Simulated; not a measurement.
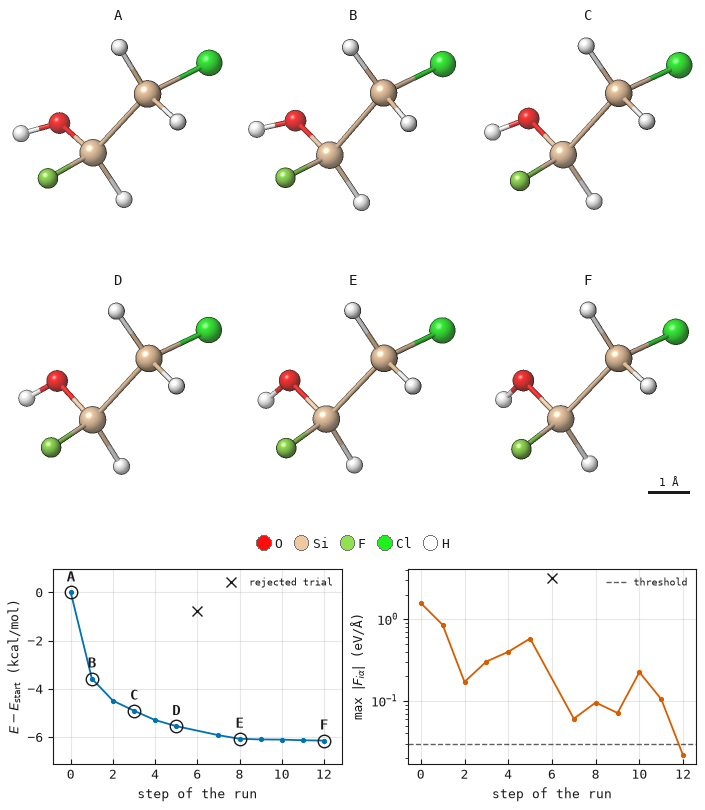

Frames of a relaxation of Si₂H₄OClF (coarse preliminary run), marked on the history of the run. A ball-and-stick model, seen from a free direction.

The start comes from a force field.

Computed with RKS PBE-D4/def2-SVP.

The input:
```yaml
crystal:
  periodic: [false, false, false]
  atoms:
    - {symbol: O, position_ang: [-0.405000, 1.961400, -0.226000]}
    - {symbol: Si, position_ang: [0.250100, 0.508600, -0.687300]}
    - {symbol: F, position_ang: [-0.400800, 0.160100, -2.101200]}
    - {symbol: Si, position_ang: [-0.140000, -1.158900, 0.817500]}
    - {symbol: Cl, position_ang: [0.785100, -0.763600, 2.649000]}
    - {symbol: H, position_ang: [-0.873300, 2.412600, -0.957600]}
    - {symbol: H, position_ang: [1.716400, 0.757800, -0.924600]}
    - {symbol: H, position_ang: [-1.528500, -1.358500, 1.119000]}
    - {symbol: H, position_ang: [0.470000, -2.461800, 0.380200]}
basis:
  gaussian: {orbitals: def2-SVP}
hamiltonian: {xc: pbe, dispersion: d4}
relax: {f_tol: 0.03, max_steps: 200}
```

Run as
```bash
dft run in.yaml --threads 4 --pin off --events-out ev --progress --plain --max-ram 10444MiB
```

Question: Describe the path.

Answer: The atom that moves furthest after the best rigid fit is H6 (0.52 Å). Largest moves by element: H 0.52 Å, O 0.35 Å, F 0.26 Å, Cl 0.20 Å, Si 0.08 Å. Some distances before and after: Si4–H8 1.435 → 1.502 Å, Si2–Si4 2.280 → 2.347 Å, Si2–F3 1.595 → 1.645 Å, O1–Si2 1.659 → 1.669 Å. Among the angles between lasting bonds that change: O1–Si2–Si4 112.9° → 105.7°, O1–Si2–H7 106.5° → 111.8°, Si2–Si4–Cl5 111.4° → 106.4°. Among other motions, groups turn about O1–Si2 by about 60°. After 11 accepted moves (12 points after the start) the energy has fallen by 6.14 kcal/mol. The largest force component goes from 1.6 to 0.022 eV/Å. The line search rejected the trial step at point 6 of the run, counted from 0. From step 0 to 1: Cl5 moves most (0.13 Å), energy −3.57 kcal/mol. From step 1 to 3: H6 moves most (0.15 Å), energy −1.33 kcal/mol. From step 3 to 5: H6 moves most (0.16 Å), energy −0.64 kcal/mol. From step 5 to 8: H6 moves most (0.18 Å), energy −0.52 kcal/mol. From step 8 to 12: H6 moves most (0.09 Å), energy −0.08 kcal/mol.

| step | E − E(0), kcal/mol | largest force component, eV/Å | note |
| --- | --- | --- | --- |
| 0 | 0.00 | 1.5736 |  |
| 1 | -3.57 | 0.8530 |  |
| 2 | -4.49 | 0.1709 |  |
| 3 | -4.91 | 0.3029 |  |
| 4 | -5.29 | 0.3988 |  |
| 5 | -5.54 | 0.5791 |  |
| 6 | -0.77 | 3.2218 | rejected |
| 7 | -5.92 | 0.0605 |  |
| 8 | -6.07 | 0.0955 |  |
| 9 | -6.10 | 0.0712 |  |
| 10 | -6.10 | 0.2245 |  |
| 11 | -6.13 | 0.1050 |  |
| 12 | -6.14 | 0.0215 |  |

Cost: a run of the calculation behind this (9 atoms in its input) took 8 s (wall time) on 4 threads of Intel Xeon 6975P-C. The host was shared with other jobs. The program was a development build.
